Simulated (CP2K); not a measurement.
# AlBNH4F (SMILES [NH2][AlH][BH]F): B3LYP/6-31G(d) (spherical functions)

What is the energy change on altering one bond length of AlBNH4F at B3LYP/6-31G* (spherical functions)? 

The results are computed with CP2K 2026.2.

1 further run of the same task is left out (set aside as unsound or not needed). Runs told in other sessions of the task aren't counted.

## 1. The system as given

AlBNH4F has 8 atoms, charge 0, and is taken as a singlet. As SMILES, `[NH2][AlH][BH]F`. Geometry: relaxed at PBE0-D4/def2-TZVP. This is one conformer, not always the lowest.

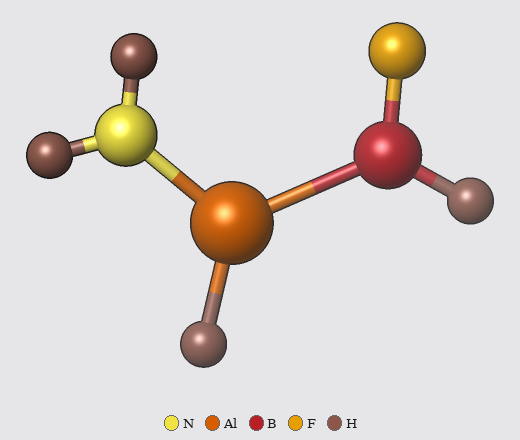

Viewed from a chosen angle; nitrogen yellow, aluminium orange, boron red, fluorine amber, hydrogen brown.

## 2. A single-point energy at B3LYP/6-31G(d) (spherical functions)

File run.inp:

```
&GLOBAL
 PROJECT_NAME run
 RUN_TYPE ENERGY
 PRINT_LEVEL MEDIUM
&END GLOBAL

&FORCE_EVAL
 METHOD QS
 &DFT
  BASIS_SET_FILE_NAME ./6_31gs.basis
  POTENTIAL_FILE_NAME POTENTIAL
  CHARGE 0
  MULTIPLICITY 1
  &QS
   METHOD GAPW
   EPS_DEFAULT 1.0E-10
  &END QS
  &MGRID
   CUTOFF 280
   REL_CUTOFF 50
   NGRIDS 4
  &END MGRID
  &POISSON
   PERIODIC NONE
   POISSON_SOLVER WAVELET
  &END POISSON
  &SCF
   SCF_GUESS ATOMIC
   EPS_SCF 1.0E-07
   MAX_SCF 80
   ADDED_MOS 3
   &DIAGONALIZATION
    ALGORITHM STANDARD
   &END DIAGONALIZATION
   &MIXING
    METHOD DIRECT_P_MIXING
    ALPHA 0.4
   &END MIXING
  &END SCF
  &XC
   &XC_FUNCTIONAL
    &HYB_GGA_XC_B3LYP
    &END HYB_GGA_XC_B3LYP
   &END XC_FUNCTIONAL
   &HF
    FRACTION 0.2
    &SCREENING
     EPS_SCHWARZ 1.0E-10
     SCREEN_ON_INITIAL_P F
    &END SCREENING
    &INTERACTION_POTENTIAL
     POTENTIAL_TYPE COULOMB
    &END INTERACTION_POTENTIAL
    &MEMORY
     MAX_MEMORY 1050
    &END MEMORY
   &END HF
  &END XC
  &PRINT
   &MOMENTS
    PERIODIC F
    REFERENCE COM
    MAX_MOMENT 1
   &END MOMENTS
   &MO ON
    ENERGIES T
    OCCUPATION_NUMBERS T
    NDIGITS 6
    &EACH
     QS_SCF 0
    &END EACH
    ADD_LAST NUMERIC
   &END MO
   &LOWDIN ON
   &END LOWDIN
   &HIRSHFELD OFF
   &END HIRSHFELD
  &END PRINT
 &END DFT
 &SUBSYS
  &CELL
   ABC [angstrom] 14.3 14.3 14.3
   PERIODIC NONE
  &END CELL
  &COORD
   N     -1.034900     1.238000     0.178100
   Al     0.358400     0.247200     0.637000
   B      0.824000    -1.438600    -0.645900
   F      0.022100    -1.693000    -1.675500
   H     -1.365500     2.050100     0.674400
   H     -1.614500     1.063500    -0.627700
   H      1.149400     0.679500     1.946200
   H      1.753200    -2.203800    -0.542400
  &END COORD
  &TOPOLOGY
   &CENTER_COORDINATES
   &END CENTER_COORDINATES
  &END TOPOLOGY
  &KIND N
   BASIS_SET 6-31Gs
   POTENTIAL ALL
   LEBEDEV_GRID 194
   RADIAL_GRID 100
  &END KIND
  &KIND Al
   BASIS_SET 6-31Gs
   POTENTIAL ALL
   LEBEDEV_GRID 194
   RADIAL_GRID 100
  &END KIND
  &KIND B
   BASIS_SET 6-31Gs
   POTENTIAL ALL
   LEBEDEV_GRID 194
   RADIAL_GRID 100
  &END KIND
  &KIND F
   BASIS_SET 6-31Gs
   POTENTIAL ALL
   LEBEDEV_GRID 194
   RADIAL_GRID 100
  &END KIND
  &KIND H
   BASIS_SET 6-31Gs
   POTENTIAL ALL
   LEBEDEV_GRID 194
   RADIAL_GRID 100
  &END KIND
 &END SUBSYS
&END FORCE_EVAL
```

Command:

```sh
$ OMP_NUM_THREADS=1 cp2k.psmp -i run.inp > run.out 2>&1
```

What it wrote (excerpt; [...] marks lines left out):

```text
CP2K| version string:                                       CP2K version 2026.2
[...]
 GLOBAL| Method name                                                        CP2K
[...]
 GLOBAL| Run type                                                         ENERGY
[...]
 DFT| Spin restricted Kohn-Sham (RKS) calculation                            RKS
 DFT| Multiplicity                                                             1
[...]
 DFT| Charge                                                                   0
[...]
 FUNCTIONAL| HYB_GGA_XC_B3LYP:
[...]
 QS| Method:                                                                GAPW
[...]
 QS| Density cutoff [a.u.]:                                                140.0
[...]
 QS| Relative density cutoff [a.u.]:                                        25.0
[...]
                             - Atoms:                                          8
[...]
                             - Spherical basis functions:                     68
[...]
 Number of electrons:                                                         38
[...]
     1 P_Mix/Diag. 0.40E+00    8.2     0.67894390      -424.5758578177 -4.25E+02
[...]
    15 DIIS/Diag.  0.15E-06    3.7     0.00000004      -424.3309150913 -5.68E-14
  *** SCF run converged in    15 steps ***
[...]
  Overlap energy of the core charge distribution:               0.00000849395386
  Self energy of the core charge distribution:               -280.19946631623486
  Core Hamiltonian energy:                                   -149.29566573735249
  Hartree energy:                                              74.10414946092801
  Exchange-correlation energy:                                -10.97568461968549
  Hartree-Fock Exchange energy:                                -8.03826829181924
[...]
                     Mulliken Population Analysis
 #  Atom  Element  Kind  Atomic population                           Net charge
       1     N        1          7.867375                             -0.867375
       2     Al       2         12.654543                              0.345457
       3     B        3          4.726437                              0.273563
       4     F        4          9.238822                             -0.238822
       5     H        5          0.671680                              0.328320
       6     H        5          0.671266                              0.328734
       7     H        5          1.106890                             -0.106890
       8     H        5          1.062987                             -0.062987
 # Total charge                             38.000000                 -0.000000
[...]
  Dipole moment [Debye]
    X= -0.9703163E+00 Y=  0.7936516E+00 Z= -0.2324447E+00  Total=      1.2749224
 ENERGY| Total FORCE_EVAL ( QS ) energy [hartree]           -424.330915091286897
[...]
```

Wall time 61 s (1 thread of Arm Neoverse V1, shared host); peak memory 1.2 GiB.

## 3. The distorted shape at the same level

File gas.inp:

```
&GLOBAL
  PROJECT_NAME gas
  RUN_TYPE ENERGY
  PRINT_LEVEL MEDIUM
&END GLOBAL

&FORCE_EVAL
  METHOD QS
  &DFT
    BASIS_SET_FILE_NAME ./6_31gs.basis
    POTENTIAL_FILE_NAME POTENTIAL
    CHARGE 0
    MULTIPLICITY 1
    &QS
      METHOD GAPW
      EPS_DEFAULT 1.0E-10
    &END QS
    &MGRID
      CUTOFF 280
      REL_CUTOFF 50
      NGRIDS 4
    &END MGRID
    &POISSON
      PERIODIC NONE
      POISSON_SOLVER WAVELET
    &END POISSON
    &SCF
      SCF_GUESS ATOMIC
      EPS_SCF 1.0E-07
      MAX_SCF 80
      ADDED_MOS 3
      &DIAGONALIZATION
        ALGORITHM STANDARD
      &END DIAGONALIZATION
      &MIXING
        METHOD DIRECT_P_MIXING
        ALPHA 0.4
      &END MIXING
    &END SCF
    &XC
      &XC_FUNCTIONAL
        &HYB_GGA_XC_B3LYP
        &END HYB_GGA_XC_B3LYP
      &END XC_FUNCTIONAL
      &HF
        FRACTION 0.2
        &SCREENING
          EPS_SCHWARZ 1.0E-10
          SCREEN_ON_INITIAL_P F
        &END SCREENING
        &INTERACTION_POTENTIAL
          POTENTIAL_TYPE COULOMB
        &END INTERACTION_POTENTIAL
        &MEMORY
          MAX_MEMORY 1050
        &END MEMORY
      &END HF
    &END XC
    &PRINT
      &MOMENTS
        PERIODIC F
        REFERENCE COM
        MAX_MOMENT 1
      &END MOMENTS
      &MO ON
        ENERGIES T
        OCCUPATION_NUMBERS T
        NDIGITS 6
        &EACH
          QS_SCF 0
        &END EACH
        ADD_LAST NUMERIC
      &END MO
      &LOWDIN ON
      &END LOWDIN
      &HIRSHFELD OFF
      &END HIRSHFELD
    &END PRINT
  &END DFT
  &SUBSYS
    &CELL
      ABC [angstrom] 14.9 14.9 14.9
      PERIODIC NONE
    &END CELL
    &COORD
      N     -1.778266     1.850165     0.095299
      Al    -0.384966     0.859365     0.554199
      B      0.080634    -0.826435    -0.728701
      F     -0.721266    -1.080835    -1.758301
      H     -2.108866     2.662265     0.591599
      H     -2.357866     1.675665    -0.710501
      H      0.406034     1.291665     1.863399
      H      1.753200    -2.203800    -0.542400
    &END COORD
    &TOPOLOGY
      &CENTER_COORDINATES
      &END CENTER_COORDINATES
    &END TOPOLOGY
    &KIND N
      BASIS_SET 6-31Gs
      POTENTIAL ALL
      LEBEDEV_GRID 194
      RADIAL_GRID 100
    &END KIND
    &KIND Al
      BASIS_SET 6-31Gs
      POTENTIAL ALL
      LEBEDEV_GRID 194
      RADIAL_GRID 100
    &END KIND
    &KIND B
      BASIS_SET 6-31Gs
      POTENTIAL ALL
      LEBEDEV_GRID 194
      RADIAL_GRID 100
    &END KIND
    &KIND F
      BASIS_SET 6-31Gs
      POTENTIAL ALL
      LEBEDEV_GRID 194
      RADIAL_GRID 100
    &END KIND
    &KIND H
      BASIS_SET 6-31Gs
      POTENTIAL ALL
      LEBEDEV_GRID 194
      RADIAL_GRID 100
    &END KIND
  &END SUBSYS
&END FORCE_EVAL
```

Command:

```sh
$ OMP_NUM_THREADS=1 cp2k.psmp -i gas.inp -o gas.out
```

What it wrote (excerpt; [...] marks lines left out):

```text
CP2K| version string:                                       CP2K version 2026.2
[...]
 GLOBAL| Method name                                                        CP2K
[...]
 GLOBAL| Run type                                                         ENERGY
[...]
 DFT| Spin restricted Kohn-Sham (RKS) calculation                            RKS
 DFT| Multiplicity                                                             1
[...]
 DFT| Charge                                                                   0
[...]
 FUNCTIONAL| HYB_GGA_XC_B3LYP:
[...]
 QS| Method:                                                                GAPW
[...]
 QS| Density cutoff [a.u.]:                                                140.0
[...]
 QS| Relative density cutoff [a.u.]:                                        25.0
[...]
                             - Atoms:                                          8
[...]
                             - Spherical basis functions:                     68
[...]
 Number of electrons:                                                         38
[...]
     1 P_Mix/Diag. 0.40E+00    8.5     0.61822155      -424.4160110727 -4.24E+02
[...]
    15 DIIS/Diag.  0.67E-07    3.8     0.00000005      -424.2260806734 -3.41E-13
  *** SCF run converged in    15 steps ***
[...]
  Overlap energy of the core charge distribution:               0.00000462293768
  Self energy of the core charge distribution:               -280.19946631623486
  Core Hamiltonian energy:                                   -149.63969109207909
  Hartree energy:                                              74.46697327400850
  Exchange-correlation energy:                                -10.85965800691653
  Hartree-Fock Exchange energy:                                -8.00022394270284
[...]
  Dipole moment [Debye]
    X= -0.2793797E+01 Y=  0.2608255E+01 Z= -0.1194033E+00  Total=      3.8239446
 ENERGY| Total FORCE_EVAL ( QS ) energy [hartree]           -424.226080673404908
[...]
```

Run time: 64 s. Hardware: 1 thread of Arm Neoverse V1, shared host; peak memory 1.3 GiB.

## 4. Results

At B3LYP/6-31G* (spherical functions):

| quantity | value |
| --- | --- |
| first shape: total energy | -424.33092 Eh |
| first shape: dipole moment | 1.27 D |
| first shape: HOMO energy | -6.77 eV |
| first shape: LUMO energy | -1.91 eV |
| first shape: HOMO–LUMO gap | 4.86 eV |
| distorted shape: total energy | -424.22608 Eh |
| distorted shape: dipole moment | 3.82 D |
| distorted shape: HOMO energy | -6.03 eV |
| distorted shape: LUMO energy | -2.39 eV |
| distorted shape: HOMO–LUMO gap | 3.64 eV |
| energy change with the B3–H8 bond stretched from 1.208 to 2.175 Å | 2.853 eV |

In words: With the B3–H8 bond stretched from 1.208 to 2.175 Å the energy rises by 2.85 eV (275 kJ/mol). The first shape isn't relaxed at this level, so the change isn't measured from a minimum. A restricted reference can't describe the breaking bond well at this length.
